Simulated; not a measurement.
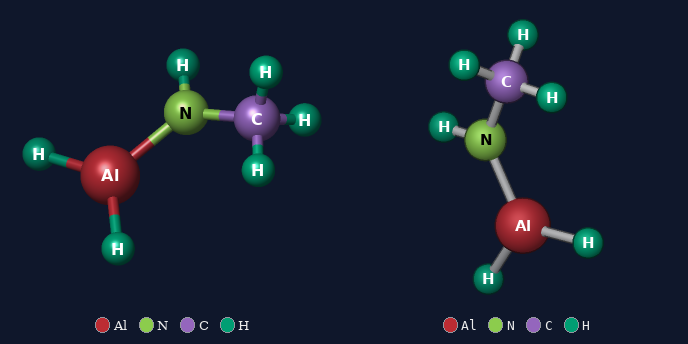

Both panels show the same species.

Question: What is the molecular formula?

Answer: CH6AlN, 9 atoms: 1 carbon, 6 hydrogen, 1 aluminium and 1 nitrogen.

Question: How many atoms are distinct by symmetry?

Answer: 8: 1 Al, 1 N, 1 C, 1 H, 1 H, 1 H, 1 H, 2 H.

Question: What is the point group of this geometry?

Answer: Cs.

Question: Count the bonded pairs by element.

Answer: 3 C–H, 2 Al–H, 1 Al–N, 1 C–N, 1 N–H. Sticks follow a distance rule.

More results for the same structure follow; atom numbers are the same in all pictures, views and colours differ. The computed structure is the end point of a PBE0-D4/def2-TZVP optimisation.

## Shape

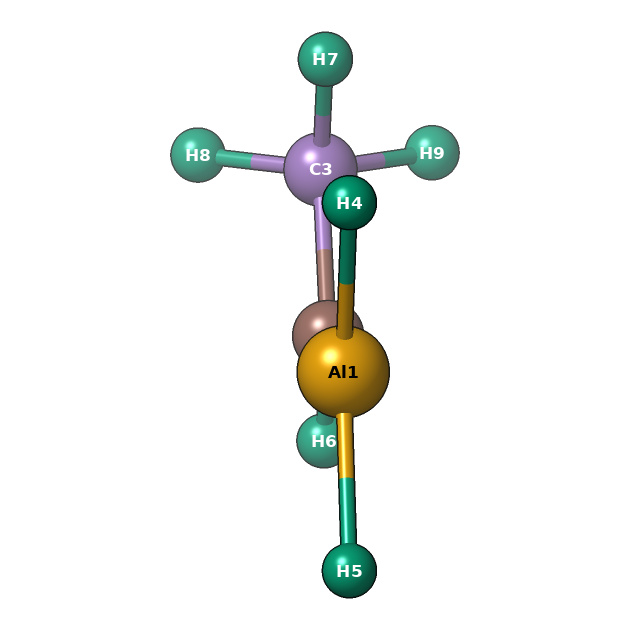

N2 lies behind Al1. The molecule seen nearly along the Al1–N2 bond, Al1 in front. Distant atoms are faded towards the background colour.

Question: What is the torsion angle H4–Al1–N2–C3? The sign is positive where the front bond must turn clockwise to cover the back bond.

Answer: 0°, synperiplanar (eclipsed).

## Charges

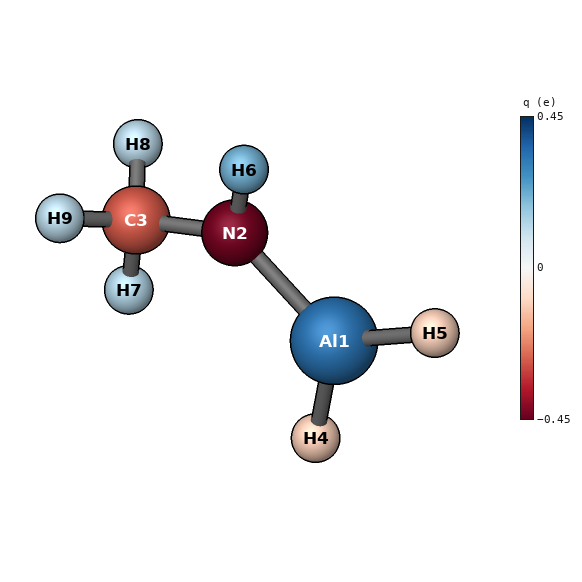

Atoms are coloured by their Mulliken charges. Properties computed with RKS PBE0-D4/def2-TZVP.

Give the Mulliken charges atom by atom.

```json
{"atom": "Al1", "value (e)": "0.33"}
{"atom": "N2", "value (e)": "−0.43"}
{"atom": "C3", "value (e)": "−0.27"}
{"atom": "H4", "value (e)": "−0.11"}
{"atom": "H5", "value (e)": "−0.11"}
{"atom": "H6", "value (e)": "0.21"}
{"atom": "H7", "value (e)": "0.13"}
{"atom": "H8", "value (e)": "0.12"}
{"atom": "H9", "value (e)": "0.12"}
```

## Electronic properties

Method: RKS PBE0-D4/def2-TZVP.

Question: What is the dipole moment?

Answer: 1.25 D.

Question: Give the harmonic zero-point energy at this level.

Answer: 177.8 kJ/mol.

Question: Give the dispersion correction at this level.

Answer: −10.4 kJ/mol.

## Thermal motion

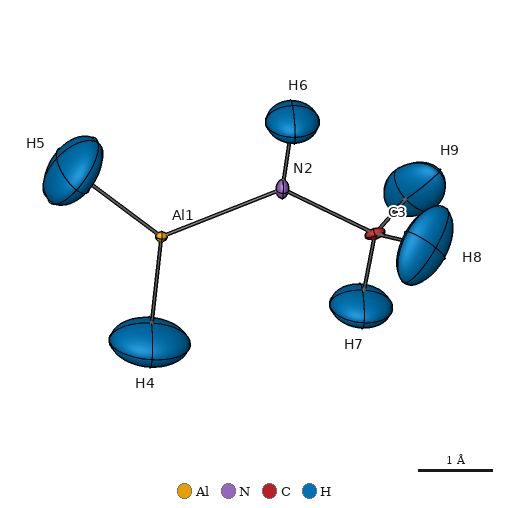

Displacement ellipsoids at the 50 % level, enlarged 2 times, from the internal vibrations of the free molecule (harmonic, no overall translation or rotation; no half-axis is drawn under 0.075 Å). Vibrations computed with RKS PBE0-D4/def2-TZVP. Temperature: 0 K (zero-point motion alone).

Question: Which atom moves most?

Answer: H5, with U_eq = 0.0253 Å².

Question: Does H9 move more along its bond or across it?

Answer: Across it: the root-mean-square amplitude is 0.078 Å along the bond and up to 0.191 Å across, since bending and torsion are softer than stretching.

Give the displacement parameters, one line for each set of equivalent atoms.

```json
{"atom": "Al1", "U_eq (Å²)": "0.00036", "rms amplitudes (Å)": "0.014, 0.015, 0.026"}
{"atom": "N2", "U_eq (Å²)": "0.0016", "rms amplitudes (Å)": "0.028, 0.045, 0.046"}
{"atom": "C3", "U_eq (Å²)": "0.0011", "rms amplitudes (Å)": "0.025, 0.026, 0.046"}
{"atom": "H4", "U_eq (Å²)": "0.0237", "rms amplitudes (Å)": "0.092, 0.177, 0.177"}
{"atom": "H5", "U_eq (Å²)": "0.0253", "rms amplitudes (Å)": "0.094, 0.169, 0.196"}
{"atom": "H6", "U_eq (Å²)": "0.0147", "rms amplitudes (Å)": "0.078, 0.117, 0.156"}
{"atom": "H7", "U_eq (Å²)": "0.0178", "rms amplitudes (Å)": "0.076, 0.137, 0.170"}
{"atom": "H8, H9", "U_eq (Å²)": "0.0188", "rms amplitudes (Å)": "0.078, 0.118, 0.191"}
```

Mulliken values depend strongly on the basis set and can even reverse the polarity of a bond.

Wall times with 9 atoms in the input: PBE0-D4/def2-TZVP relaxation, 12 s; PBE0-D4/def2-TZVP vibrational analysis, 56 s. They ran on 8 threads of virtual AMD Turin. Launch command: `dft run in.yaml --threads 8 --pin off --events-out ev --progress --plain --max-ram 19148MiB`. This isn't a like-for-like benchmark. The hosts were shared with other jobs. The program was a development build.
